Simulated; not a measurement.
```xyz
24

Ga   -0.6944    0.1988    1.1621
C    -0.7387    2.1071    1.6758
C    -1.5738   -1.2687    2.1560
Sb    2.1205   -0.5791    1.1965
Ga    0.7155   -0.0492   -1.1652
C     1.2708    1.7508   -1.7643
C     1.1582   -1.7430   -2.0871
Sb   -2.2052   -0.0364   -1.1819
H    -1.7570    2.5133    1.5565
H    -0.4560    2.2095    2.7364
H    -0.0508    2.7255    1.0784
H    -1.1302   -1.3439    3.1620
H    -2.6513   -1.0676    2.2754
H    -1.4522   -2.2409    1.6550
H     1.4851    0.1310    2.6275
H     1.4711   -2.1112    1.6064
H     1.0194    1.8780   -2.8301
H     2.3617    1.8714   -1.6574
H     0.7797    2.5585   -1.1994
H     0.7812   -2.6226   -1.5437
H     2.2491   -1.8466   -2.2091
H     0.7043   -1.7403   -3.0913
H    -1.4100    0.4095   -2.6395
H    -1.9968   -1.7038   -1.5189
```

Geometry: r2SCAN-D4/def2-SVP; core potentials replace the inner electrons of Sb.

The calculation used RKS PBE0-D4/def2-TZVP.

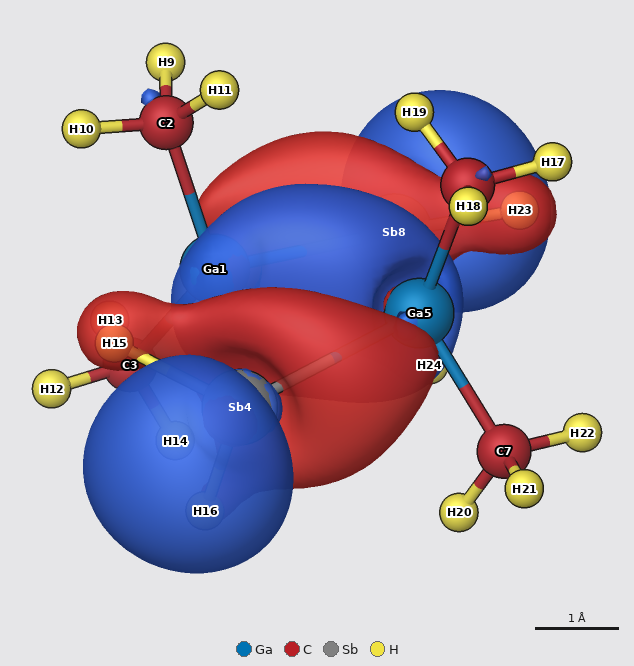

C$_{2}$H$_{8}$GaSb···C$_{2}$H$_{8}$GaSb. The LUMO at ±0.08 Å⁻³ᐟ² (red and blue are the two phases), seen at a tilt.

What is the character of this orbital?

By Hirshfeld shares it lies mainly on Sb4 (about 30 %), Sb8 (about 30 %), Ga1 (about 15 %) and Ga5 (about 15 %). Its energy is −1.59 eV.

The PBE0-D4/def2-TZVP single point behind this (24 atoms in its input) took 25 s of wall time on 4 threads of Arm Neoverse V2. Command: `dft run in.yaml --threads 4 --pin off --events-out ev --progress --plain --max-ram 6963MiB`. The host was shared with other jobs. The program was a development build.
